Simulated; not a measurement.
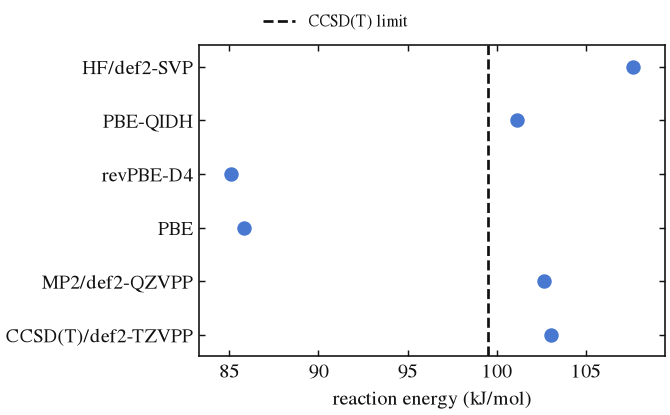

Electronic reaction energy of GaH₃SeO₂ ([OH][Ga]([OH])[SeH]) + H₂Se ([SeH2]) → H₂Se₂ ([SeH][SeH]) + GaH₃O₂ ([OH][GaH][OH]) (SMILES in brackets) at several levels (functionals in def2-TZVPP unless a basis is named), isolated molecules at PBE0-D4 triple-zeta geometries, minima by their frequencies, no zero-point or thermal terms. The line is frozen-core CCSD(T) at the basis limit (MP2 extrapolated from triple and quadruple zeta, plus CCSD(T) less MP2 in a smaller set). PBE-QIDH holds a correlation term that converges slowly with the basis, so part of the distance to the limit is basis error. No dispersion term is added to PBE-QIDH and PBE. The distance of HF/def2-SVP, MP2/def2-QZVPP and CCSD(T)/def2-TZVPP to the limit includes basis error.

**What do zero-point energy and temperature add?**

Zero-point change 2.4 kJ/mol; at 298.15 K and 1 bar the CCSD(T) limit plus thermal terms gives an enthalpy of reaction of 98.5 and a free energy of 99.3 kJ/mol (harmonic PBE0-D4 modes, ideal gas).

**Which level comes closest to the line (CCSD(T) limit), and which misses most?**

Closest PBE-QIDH (101.2 kJ/mol), against 99.5 kJ/mol; farthest revPBE-D4 (85.1 kJ/mol).

Note: no scalar relativity up to krypton; outer-core shells are correlated without core-valence functions, which makes the correlated values less sure.
